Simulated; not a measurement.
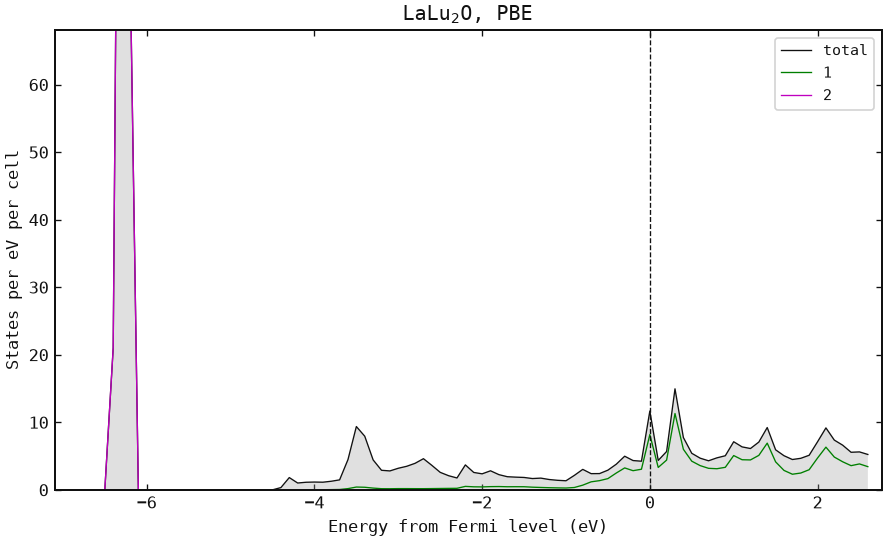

Density of states. Energies are counted from the Fermi level. The partial curves are projected on Löwdin-orthogonalised atomic shells.

System: LaLu2O, space group P6/mmm, 4 atoms in the cell; a = 6.26 Å, b = 6.26 Å, c = 4.29 Å, α = 90.00°, β = 90.00°, γ = 120.00°.

Level of theory: DFT PBE, scalar-relativistic, plane waves, PAW, no spin polarisation, 12×12×12 k mesh, 420 eV cutoff, Gaussian smearing of 0.1 eV.

**Assign each number in the legend. The candidates: Lu 4f, Lu 5d.**

1 is Lu 5d; 2 is Lu 4f.

**What is the density of states at the Fermi level?**

It is a metal. The density of states at the Fermi level isn't well fixed here: it changes fast, and within 0.3 eV it runs from 4.2 to 15 per eV and cell.

The structure is an invented one, so it need not be a known or stable phase. The electron count is odd and the run has no spin polarisation, so a magnetic state may lie lower. Spin-orbit coupling is left out, which matters for Lu.

Run time: the PBE single point behind this (4 atoms in its input) needed 2 min (wall time) on one thread of Intel Xeon Platinum 8488C (Sapphire Rapids), with a peak memory of 1.2 GiB. The host was shared with other jobs. The program was a development build.
